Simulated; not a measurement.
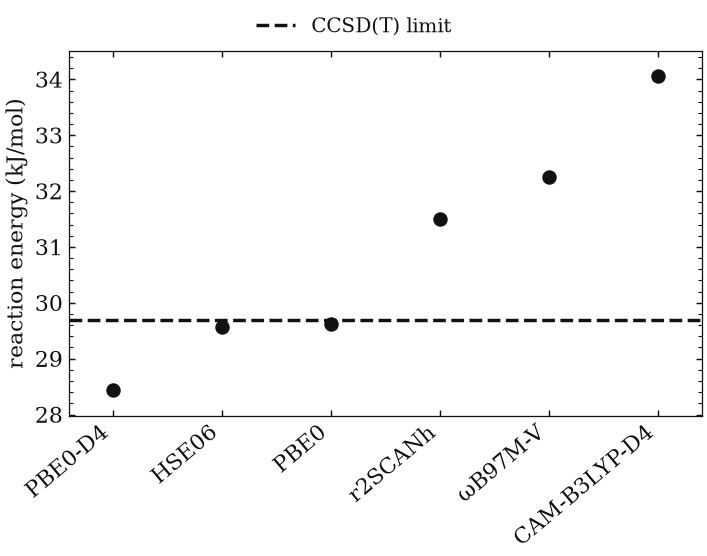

Electronic reaction energy of SnH₃OCl ([OH][SnH2][Cl]) + H₂S (S) → SnH₄SO ([OH][SnH2][SH]) + HCl (Cl) (SMILES in brackets) at several levels (functionals in def2-TZVPP unless a basis is named), isolated molecules at PBE0-D4 triple-zeta geometries, minima by their frequencies, no zero-point or thermal terms. The line is frozen-core CCSD(T) at the basis limit (MP2 extrapolated from triple and quadruple zeta, plus CCSD(T) less MP2 in a smaller set). No dispersion term is added to HSE06, PBE0 and r2SCANh. Core potentials past Kr.

Q: What do zero-point energy and temperature add?

A: Zero-point change −0.9 kJ/mol; at 298.15 K and 1 bar the CCSD(T) limit plus thermal terms gives an enthalpy of reaction of 29.4 and a free energy of 31.7 kJ/mol (harmonic PBE0-D4 modes, ideal gas).

Q: What range do the values span, the line included?

A: From 28.4 kJ/mol (PBE0-D4) to 34.1 kJ/mol (CAM-B3LYP-D4).

Known limits of this run: outer-core shells are correlated without core-valence functions, which makes the correlated values less sure; spin-orbit coupling is left out, and with Sn it can shift these values.
